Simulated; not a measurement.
**CH3LiN with multiplicity 2: molecular dynamics**

The plan is to follow the molecule's vibrations and see whether its bonds hold. The start is relaxed first. Runs: 150 steps of 0.5 fs at constant energy, with velocities drawn for 200 K; 150 steps of 1 fs at constant energy, with velocities drawn for 300 K. SMILES of the start: [Li][NH][CH2].

All numbers below are computed with an electronic-structure code (UKS PBE0-D4/cc-pVDZ).

## (1) The structure to begin with

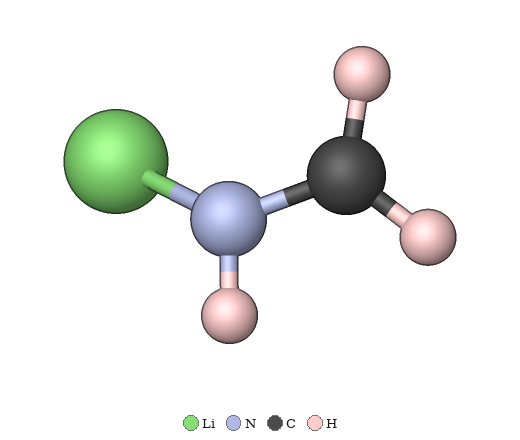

Start, viewed from a chosen angle; lithium green, nitrogen light blue, carbon dark grey, hydrogen pink.

Structure file:

```xyz
6

Li   -2.1100   -0.4942   -0.2528
N    -0.2771   -0.5794    0.0606
C     0.5301    0.4751    0.2098
H     0.2034   -1.2813   -0.5009
H     1.4682    0.5750   -0.3207
H     0.1855    1.3047    0.8040
```

## (2) Preparing the start

input.yaml

```yaml
crystal:
  periodic: [false, false, false]
  atoms:
    - { symbol: Li, position_ang: [-2.10999, -0.49419, -0.25278] }
    - { symbol: "N", position_ang: [-0.27712, -0.57938, 0.06057] }
    - { symbol: C, position_ang: [0.53006, 0.47513, 0.20982] }
    - { symbol: H, position_ang: [0.20341, -1.28128, -0.50089] }
    - { symbol: H, position_ang: [1.46817, 0.57503, -0.32075] }
    - { symbol: H, position_ang: [0.18547, 1.30469, 0.80403] }
magnetization:
  spin_polarized: true
  initial_magnetization: 1
basis:
  gaussian: { orbitals: cc-pVDZ }
hamiltonian:
  xc: pbe0
  dispersion: d4
relax:
  f_tol: 0.02
  max_steps: 40
```

Command:

```bash
> dft run input.yaml --threads 1 --pin off --max-ram 2048MiB --backend cpu --events-out ev --progress --plain --runs-dir out
```

The program printed, cut to the lines that bear on the results:

```text
Warning: RAYON_NUM_THREADS=1 ignored (pool sized by the plan → 1); use --threads N
[...]
Functional definition: PBE0
[...]
618 factors; integrals over basis functions are off by at most 2.8e-4 eV
[...]
mean field -2775.63270542 eV, -102.0026205327 hartree, gradient 2.3e-5 eV, S^2 0.755811; 3 other end points of the search recorded, 0 dependent functions left out
[...]
reference -2775.63274768 eV, -102.0026220856 hartree; 10, 9 occupied and 47, 48 virtual orbitals, 618 factors
relax step   1: F+E_penalty+E_count = -2775.68653032 eV  Δ(F+E_penalty+E_count) = +0.000e0 eV  max|allowed force component| = 1.379e0 eV/Å  Δτ_max = 0.0000 Å  (113 SCF iters, accepted)
[...]
relax step   3: F+E_penalty+E_count = -2775.82469151 eV  Δ(F+E_penalty+E_count) = -2.707e-2 eV  max|allowed force component| = 8.730e-1 eV/Å  Δτ_max = 0.1945 Å  (95 SCF iters, accepted)
[...]
relax step   5: F+E_penalty+E_count = -2775.83384511 eV  Δ(F+E_penalty+E_count) = -8.970e-3 eV  max|allowed force component| = 6.768e-1 eV/Å  Δτ_max = 0.1087 Å  (81 SCF iters, accepted)
[...]
relax step   7: F+E_penalty+E_count = -2775.84584358 eV  Δ(F+E_penalty+E_count) = +5.133e-3 eV  max|allowed force component| = 3.525e-1 eV/Å  Δτ_max = 0.0683 Å  (86 SCF iters, rejected (line search))
[...]
relax step   9: F+E_penalty+E_count = -2775.85617139 eV  Δ(F+E_penalty+E_count) = -7.024e-5 eV  max|allowed force component| = 7.349e-2 eV/Å  Δτ_max = 0.0559 Å  (85 SCF iters, accepted)
[...]
relax step  10: F+E_penalty+E_count = -2775.85804373 eV  Δ(F+E_penalty+E_count) = -1.872e-3 eV  max|allowed force component| = 5.369e-2 eV/Å  Δτ_max = 0.0375 Å  (81 SCF iters, accepted)
[...]
relax step  11: F+E_penalty+E_count = -2775.85814201 eV  Δ(F+E_penalty+E_count) = -9.828e-5 eV  max|allowed force component| = 1.550e-2 eV/Å  Δτ_max = 0.0023 Å  (69 SCF iters, accepted)
618 factors; integrals over basis functions are off by at most 4.5e-4 eV
[...]
mean field -2775.80356218 eV, -102.0088994030 hartree, gradient 2.7e-5 eV, S^2 0.751025; 7 other end points of the search recorded, 0 dependent functions left out
[...]
reference -2775.80360046 eV, -102.0089008098 hartree; 10, 9 occupied and 47, 48 virtual orbitals, 618 factors
Total energy: -2775.85818029 eV, -102.0109065816 hartree
Atom 0 at    -2.239296    -0.636545     0.042915 Å, force    -0.002493     0.000956     0.001367 eV/Å
Atom 1 at    -0.278927    -0.431680    -0.235158 Å, force     0.008122     0.006968    -0.001360 eV/Å
Atom 2 at     0.533346     0.489124     0.152272 Å, force     0.008234    -0.015501    -0.002126 eV/Å
Atom 3 at     0.229716    -1.225417    -0.639172 Å, force    -0.003959    -0.001846     0.000356 eV/Å
Atom 4 at     1.624676     0.413303     0.051022 Å, force    -0.005112     0.006510     0.001338 eV/Å
Atom 5 at     0.130484     1.391215     0.628123 Å, force    -0.004792     0.002913     0.000424 eV/Å
Dipole moment:     0.904422     0.235604    -0.244239 e Å
```

Wall time 35 s (1 thread of Intel Xeon Platinum 8559C (Emerald Rapids), shared host); peak memory 0.16 GiB.

Step by step:

```
step  energy from step 1 (eV)  largest force component (eV/Å)
   1                   0.0000                          1.3787
   2                  -0.1111                          1.1157
   3                  -0.1382                          0.8730
   4                  -0.1383                          0.6933
   5                  -0.1473                          0.6768
   6                  -0.1644                          0.4583
  7x                  -0.1593                          0.3525
   8                  -0.1696                          0.2401
   9                  -0.1696                          0.0735
  10                  -0.1715                          0.0537
  11                  -0.1716                          0.0155
```

Step 1 is the start. 1 step was tried and not accepted (marked x).

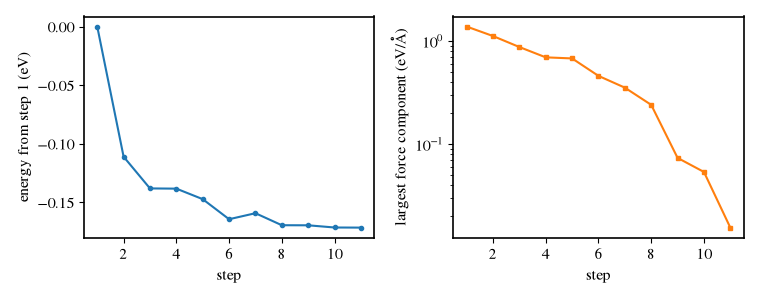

How energy and force went from step to step.

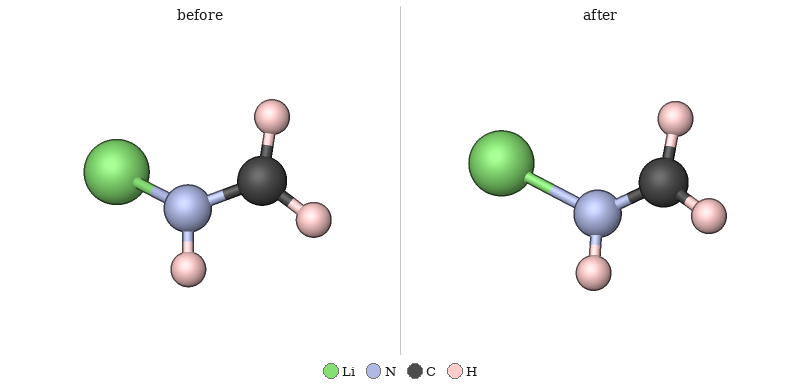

The structure before (left) and after (right), drawn at the same scale.

After: Bond lengths: Li1–N2 1.991 Å, N2–C3 1.288 Å, N2–H4 1.026 Å, C3–H5 1.099 Å, C3–H6 1.097 Å. Angles: Li1–N2–C3 130.8°, Li1–N2–H4 117.6°, C3–N2–H4 111.0°, N2–C3–H5 123.3°, N2–C3–H6 119.2°, H5–C3–H6 117.5°.

## (3) Run 1

150 steps of 0.5 fs at constant energy, with velocities drawn for 200 K, from the relaxed start.

input.yaml

```yaml
crystal:
  periodic: [false, false, false]
  atoms:
    - { symbol: Li, position_ang: [-2.239296, -0.636545, 0.042915] }
    - { symbol: "N", position_ang: [-0.278927, -0.43168, -0.235158] }
    - { symbol: C, position_ang: [0.533346, 0.489124, 0.152272] }
    - { symbol: H, position_ang: [0.229716, -1.225417, -0.639172] }
    - { symbol: H, position_ang: [1.624676, 0.413303, 0.051022] }
    - { symbol: H, position_ang: [0.130484, 1.391215, 0.628123] }
magnetization:
  spin_polarized: true
  initial_magnetization: 1
basis:
  gaussian: { orbitals: cc-pVDZ }
hamiltonian:
  xc: pbe0
  dispersion: d4
md:
  timestep: 0.5
  n_steps: 150
  ensemble: nve
  temperature: 200.0
  initial_velocities: maxwell_boltzmann
  seed: 757272
```

Command:

```bash
> dft run input.yaml --threads 1 --pin off --max-ram 2048MiB --backend cpu --events-out ev --progress --plain --runs-dir out
```

The program printed, cut to the lines that bear on the results:

```text
Warning: RAYON_NUM_THREADS=1 ignored (pool sized by the plan → 1); use --threads N
[...]
Functional definition: PBE0
[...]
618 factors; integrals over basis functions are off by at most 4.7e-4 eV
[...]
mean field -2775.80356733 eV, -102.0088995923 hartree, gradient 1.4e-5 eV, S^2 0.751025; 5 other end points of the search recorded, 0 dependent functions left out
[...]
reference -2775.80360573 eV, -102.0089010033 hartree; 10, 9 occupied and 47, 48 virtual orbitals, 618 factors
md step     0: t =     0.00 fs  T =   200.0 K  F+E_penalty+E_count = -2775.85814717 eV  E_kin = 0.103408 eV  conserved = -2775.75473917 eV  (104 SCF iters)
[...]
md step    19: t =     9.50 fs  T =   113.6 K  F+E_penalty+E_count = -2775.81332322 eV  E_kin = 0.058726 eV  conserved = -2775.75459748 eV  (38 SCF iters, 3 dispersion substeps)
[...]
md step    38: t =    19.00 fs  T =    76.3 K  F+E_penalty+E_count = -2775.79395618 eV  E_kin = 0.039464 eV  conserved = -2775.75449252 eV  (34 SCF iters, 3 dispersion substeps)
[...]
md step    57: t =    28.50 fs  T =   104.5 K  F+E_penalty+E_count = -2775.80860578 eV  E_kin = 0.054032 eV  conserved = -2775.75457383 eV  (38 SCF iters, 3 dispersion substeps)
[...]
md step    74: t =    37.00 fs  T =    85.3 K  F+E_penalty+E_count = -2775.79866375 eV  E_kin = 0.044105 eV  conserved = -2775.75455907 eV  (33 SCF iters, 3 dispersion substeps)
md step    75: t =    37.50 fs  T =    83.6 K  F+E_penalty+E_count = -2775.79782178 eV  E_kin = 0.043237 eV  conserved = -2775.75458459 eV  (35 SCF iters, 3 dispersion substeps)
```

## (4) The log goes on: dynamics from the start

The log, continued, cut to the lines that bear on the results:

```text
md step    76: t =    38.00 fs  T =    80.6 K  F+E_penalty+E_count = -2775.79625553 eV  E_kin = 0.041660 eV  conserved = -2775.75459506 eV  (36 SCF iters, 3 dispersion substeps)
[...]
md step    94: t =    47.00 fs  T =   102.0 K  F+E_penalty+E_count = -2775.80734176 eV  E_kin = 0.052763 eV  conserved = -2775.75457922 eV  (75 SCF iters, 3 dispersion substeps)
[...]
md step   112: t =    56.00 fs  T =    25.0 K  F+E_penalty+E_count = -2775.76732924 eV  E_kin = 0.012937 eV  conserved = -2775.75439179 eV  (35 SCF iters, 3 dispersion substeps)
[...]
md step   130: t =    65.00 fs  T =   111.3 K  F+E_penalty+E_count = -2775.81207343 eV  E_kin = 0.057549 eV  conserved = -2775.75452399 eV  (34 SCF iters, 3 dispersion substeps)
[...]
md step   149: t =    74.50 fs  T =   145.5 K  F+E_penalty+E_count = -2775.82981161 eV  E_kin = 0.075244 eV  conserved = -2775.75456808 eV  (75 SCF iters, 3 dispersion substeps)
[...]
md step   150: t =    75.00 fs  T =   155.2 K  F+E_penalty+E_count = -2775.83482164 eV  E_kin = 0.080226 eV  conserved = -2775.75459577 eV  (72 SCF iters, 3 dispersion substeps)
Total energy: -2775.83485895 eV, -102.0100495380 hartree
Atom 0 at    -2.247374    -0.704669     0.029456 Å, force     0.008140     0.045685     0.002878 eV/Å
Atom 1 at    -0.311445    -0.388328    -0.234703 Å, force     0.086690     0.527954     0.433051 eV/Å
Atom 2 at     0.566953     0.482992     0.155456 Å, force     0.105962    -0.287705    -0.326376 eV/Å
Atom 3 at     0.184762    -1.217168    -0.544913 Å, force     0.087100    -0.495747    -0.308353 eV/Å
Atom 4 at     1.648969     0.294889     0.058924 Å, force    -0.125892     0.073934     0.129756 eV/Å
Atom 5 at     0.258180     1.441066     0.574363 Å, force    -0.162001     0.135879     0.069044 eV/Å
Dipole moment:     0.761794     0.269878    -0.241446 e Å
```

Run time: 4.9 min. Hardware: 1 thread of Intel Xeon Platinum 8559C (Emerald Rapids), shared host; peak memory 0.15 GiB.

## (5) The trajectory

The trajectory, every 8 steps (energies from step 0):

| time (fs) | T (K) | potential energy change (meV/atom) | total energy change (meV/atom) |
| --- | --- | --- | --- |
| 0.0 | 200 | 0.0 | 0.00 |
| 4.0 | 106 | 8.2 | 0.04 |
| 8.0 | 71 | 11.2 | 0.06 |
| 12.0 | 154 | 4.0 | 0.03 |
| 16.0 | 128 | 6.3 | 0.03 |
| 20.0 | 70 | 11.2 | 0.04 |
| 24.0 | 95 | 9.1 | 0.03 |
| 28.0 | 106 | 8.1 | 0.03 |
| 32.0 | 91 | 9.4 | 0.04 |
| 36.0 | 88 | 9.7 | 0.04 |
| 40.0 | 57 | 12.4 | 0.04 |
| 44.0 | 59 | 12.1 | 0.04 |
| 48.0 | 118 | 7.1 | 0.01 |
| 52.0 | 89 | 9.6 | 0.02 |
| 56.0 | 25 | 15.1 | 0.06 |
| 60.0 | 115 | 7.4 | 0.03 |
| 64.0 | 137 | 5.5 | 0.02 |
| 68.0 | 47 | 13.2 | 0.04 |
| 72.0 | 85 | 10.0 | 0.03 |
| 75.0 | 155 | 3.9 | 0.02 |

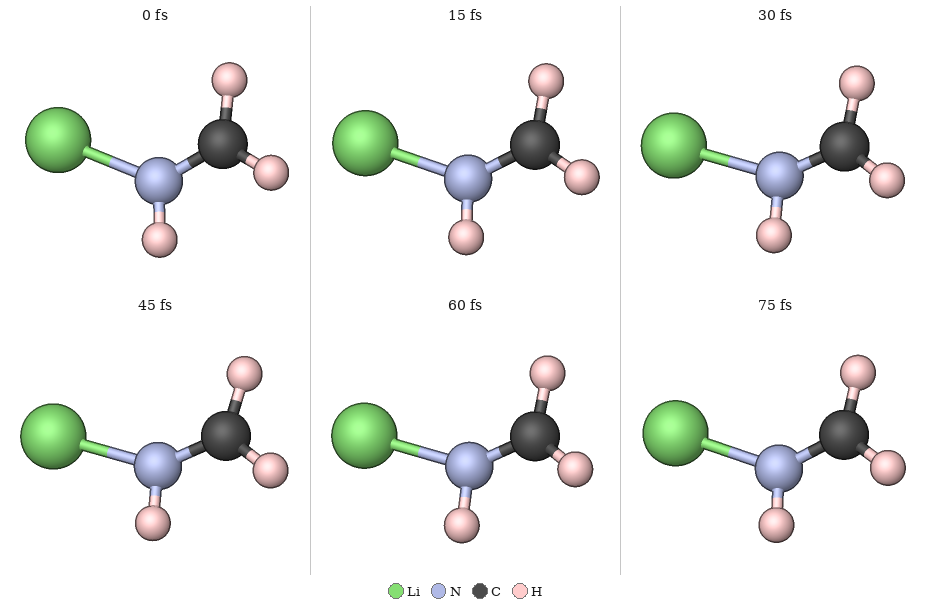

The system at six times, viewed from a chosen angle. Sticks join atoms within a bonding distance in each frame.

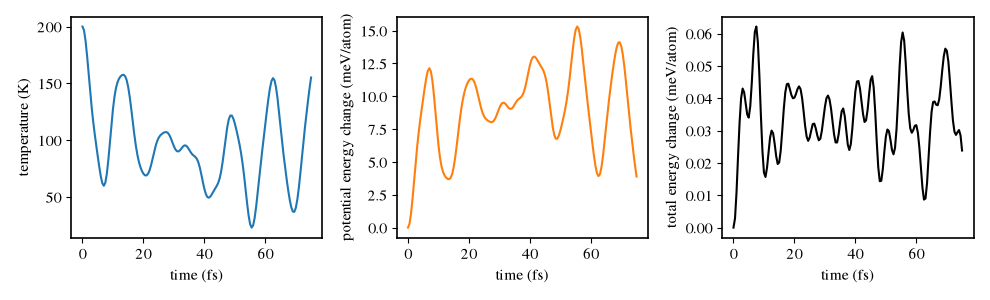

Traces against time; each panel has its own scale.

## (6) Snapshots as a file

Positions (Å) and forces (eV/Å):

```xyz
6
time_fs=9.5 T=114 dE=0.0448
Li   -2.253   -0.675    0.025   -0.017    0.015    0.014
N    -0.288   -0.404   -0.222   -0.607   -0.489   -0.045
C     0.544    0.484    0.149    0.503    0.296   -0.002
H     0.240   -1.202   -0.592   -0.229   -0.130   -0.147
H     1.604    0.307   -0.018    0.515    0.284    0.179
H     0.234    1.420    0.624   -0.166    0.024    0.001
6
time_fs=19.0 T=76 dE=0.0642
Li   -2.267   -0.711    0.009    0.164    0.093    0.042
N    -0.320   -0.398   -0.210    0.990    0.883    0.236
C     0.595    0.492    0.143   -1.709   -0.616   -0.187
H     0.101   -1.236   -0.626    0.233    0.067    0.077
H     1.673    0.399    0.056    0.328   -0.393   -0.188
H     0.234    1.422    0.601   -0.006   -0.034    0.020
6
time_fs=28.0 T=106 dE=0.0486
Li   -2.267   -0.736   -0.001   -0.059    0.079    0.055
N    -0.309   -0.361   -0.194   -0.854   -0.863   -0.539
C     0.585    0.470    0.129    0.148    1.117    0.746
H     0.088   -1.209   -0.601    0.217   -0.253   -0.059
H     1.658    0.305    0.047    0.304   -0.075   -0.150
H     0.242    1.410    0.591    0.244   -0.004   -0.053
6
time_fs=37.5 T=84 dE=0.0603
Li   -2.269   -0.752   -0.005    0.084    0.090    0.041
N    -0.327   -0.365   -0.203    0.044    0.570    0.340
C     0.593    0.486    0.144   -0.194   -0.315   -0.246
H     0.149   -1.199   -0.545   -0.053   -0.312   -0.200
H     1.638    0.210   -0.025    0.247    0.306    0.208
H     0.365    1.470    0.589   -0.128   -0.339   -0.142
6
time_fs=47.0 T=102 dE=0.0508
Li   -2.264   -0.758   -0.004    0.062    0.112    0.051
N    -0.339   -0.361   -0.204    0.707    0.686    0.360
C     0.605    0.479    0.142   -0.485    0.093   -0.123
H     0.086   -1.222   -0.549    0.168   -0.245   -0.154
H     1.692    0.305    0.035   -0.303   -0.280   -0.022
H     0.345    1.467    0.567   -0.149   -0.368   -0.113
6
time_fs=56.0 T=25 dE=0.0908
Li   -2.252   -0.750    0.002   -0.140    0.088    0.054
N    -0.316   -0.345   -0.198   -1.234   -0.923   -0.567
C     0.589    0.466    0.131    0.736    0.915    0.676
H     0.042   -1.217   -0.575    0.431   -0.476   -0.145
H     1.675    0.247    0.083   -0.337    0.230   -0.056
H     0.215    1.409    0.552    0.545    0.165    0.038
6
time_fs=65.5 T=99 dE=0.0527
Li   -2.252   -0.732    0.015    0.064    0.078    0.016
N    -0.329   -0.381   -0.222    0.470    1.212    0.509
C     0.584    0.491    0.149    0.066   -0.812   -0.324
H     0.150   -1.210   -0.560    0.137   -0.446   -0.175
H     1.665    0.258    0.078   -0.332    0.064   -0.001
H     0.350    1.471    0.578   -0.405   -0.095   -0.024
6
time_fs=75.0 T=155 dE=0.0233
Li   -2.247   -0.705    0.029    0.008    0.046    0.003
N    -0.311   -0.388   -0.235    0.087    0.528    0.433
C     0.567    0.483    0.155    0.106   -0.288   -0.326
H     0.185   -1.217   -0.545    0.087   -0.496   -0.308
H     1.649    0.295    0.059   -0.126    0.074    0.130
H     0.258    1.441    0.574   -0.162    0.136    0.069
```

On run 1: The temperature starts at 200 K and averages 84 K in the second half, where it ranges from 23 to 155 K; a mean near half the start is what vibrations about a minimum give, since they share energy equally between motion and strain. The total energy strays from its start by at most 0.06 meV/atom, 0.8 % of the mean kinetic energy, so a step of 0.5 fs is short enough over this time. No bond forms or breaks.

## (7) Run 2

150 steps of 1 fs at constant energy, with velocities drawn for 300 K, starting from the last frame of an earlier run, with new velocities.

input.yaml

```yaml
crystal:
  periodic: [false, false, false]
  atoms:
    - { symbol: Li, position_ang: [-2.247374, -0.704669, 0.029456] }
    - { symbol: "N", position_ang: [-0.311445, -0.388328, -0.234703] }
    - { symbol: C, position_ang: [0.566953, 0.482992, 0.155456] }
    - { symbol: H, position_ang: [0.184762, -1.217168, -0.544913] }
    - { symbol: H, position_ang: [1.648969, 0.294889, 0.058924] }
    - { symbol: H, position_ang: [0.25818, 1.441066, 0.574363] }
magnetization:
  spin_polarized: true
  initial_magnetization: 1
basis:
  gaussian: { orbitals: cc-pVDZ }
hamiltonian:
  xc: pbe0
  dispersion: d4
md:
  timestep: 1.0
  n_steps: 150
  ensemble: nve
  temperature: 300.0
  initial_velocities: maxwell_boltzmann
  seed: 143605
```

Command:

```bash
> dft run input.yaml --threads 1 --pin off --max-ram 2048MiB --backend cpu --events-out ev --progress --plain --runs-dir out
```

The program printed, cut to the lines that bear on the results:

```text
Warning: RAYON_NUM_THREADS=1 ignored (pool sized by the plan → 1); use --threads N
[...]
Functional definition: PBE0
[...]
619 factors; integrals over basis functions are off by at most 3.2e-4 eV
[...]
mean field -2775.78017468 eV, -102.0080399279 hartree, gradient 2.3e-5 eV, S^2 0.751807; 5 other end points of the search recorded, 0 dependent functions left out
[...]
reference -2775.78021199 eV, -102.0080412994 hartree; 10, 9 occupied and 47, 48 virtual orbitals, 619 factors
md step     0: t =     0.00 fs  T =   300.0 K  F+E_penalty+E_count = -2775.83482453 eV  E_kin = 0.155112 eV  conserved = -2775.67971253 eV  (108 SCF iters)
[...]
md step    19: t =    19.00 fs  T =   159.7 K  F+E_penalty+E_count = -2775.75983496 eV  E_kin = 0.082549 eV  conserved = -2775.67728613 eV  (45 SCF iters, 5 dispersion substeps)
[...]
md step    38: t =    38.00 fs  T =   151.3 K  F+E_penalty+E_count = -2775.75680950 eV  E_kin = 0.078226 eV  conserved = -2775.67858323 eV  (45 SCF iters, 5 dispersion substeps)
[...]
md step    57: t =    57.00 fs  T =   183.2 K  F+E_penalty+E_count = -2775.77225008 eV  E_kin = 0.094709 eV  conserved = -2775.67754096 eV  (41 SCF iters, 5 dispersion substeps)
[...]
md step    75: t =    75.00 fs  T =   214.8 K  F+E_penalty+E_count = -2775.79051751 eV  E_kin = 0.111082 eV  conserved = -2775.67943504 eV  (41 SCF iters, 5 dispersion substeps)
md step    76: t =    76.00 fs  T =   171.3 K  F+E_penalty+E_count = -2775.76549532 eV  E_kin = 0.088574 eV  conserved = -2775.67692097 eV  (78 SCF iters, 5 dispersion substeps)
```

## (8) The output, continued: dynamics from the last frame of an earlier run

The log, continued, cut to the lines that bear on the results:

```text
md step    77: t =    77.00 fs  T =   124.5 K  F+E_penalty+E_count = -2775.73796981 eV  E_kin = 0.064352 eV  conserved = -2775.67361770 eV  (84 SCF iters, 5 dispersion substeps)
[...]
md step    95: t =    95.00 fs  T =   215.3 K  F+E_penalty+E_count = -2775.78859116 eV  E_kin = 0.111337 eV  conserved = -2775.67725436 eV  (84 SCF iters, 5 dispersion substeps)
[...]
md step   113: t =   113.00 fs  T =   181.5 K  F+E_penalty+E_count = -2775.77281982 eV  E_kin = 0.093860 eV  conserved = -2775.67895384 eV  (58 SCF iters, 5 dispersion substeps)
[...]
md step   131: t =   131.00 fs  T =   164.1 K  F+E_penalty+E_count = -2775.76156210 eV  E_kin = 0.084837 eV  conserved = -2775.67671927 eV  (44 SCF iters, 5 dispersion substeps)
[...]
md step   149: t =   149.00 fs  T =   189.9 K  F+E_penalty+E_count = -2775.77507168 eV  E_kin = 0.098175 eV  conserved = -2775.67689071 eV  (40 SCF iters, 5 dispersion substeps)
[...]
md step   150: t =   150.00 fs  T =   216.0 K  F+E_penalty+E_count = -2775.78999331 eV  E_kin = 0.111661 eV  conserved = -2775.67832680 eV  (110 SCF iters, 5 dispersion substeps)
Total energy: -2775.79003137 eV, -102.0084021547 hartree
Atom 0 at    -2.205027    -0.676073     0.023572 Å, force    -0.240816     0.004320     0.056665 eV/Å
Atom 1 at    -0.318739    -0.405670    -0.203946 Å, force     0.722954    -0.524527    -0.866155 eV/Å
Atom 2 at     0.562295     0.482339     0.129733 Å, force    -0.122979     0.603562     0.627395 eV/Å
Atom 3 at     0.135899    -1.208299    -0.681425 Å, force    -0.171928     0.230237     0.484770 eV/Å
Atom 4 at     1.671205     0.370262     0.110254 Å, force    -0.603046    -0.066288    -0.264238 eV/Å
Atom 5 at     0.150113     1.408709     0.579170 Å, force     0.415815    -0.247304    -0.038436 eV/Å
Dipole moment:     0.691765     0.256881    -0.267086 e Å
```

Run time: 5.7 min. Hardware: 1 thread of Intel Xeon Platinum 8559C (Emerald Rapids), shared host; peak memory 0.15 GiB.

[end of part 1 of 2]
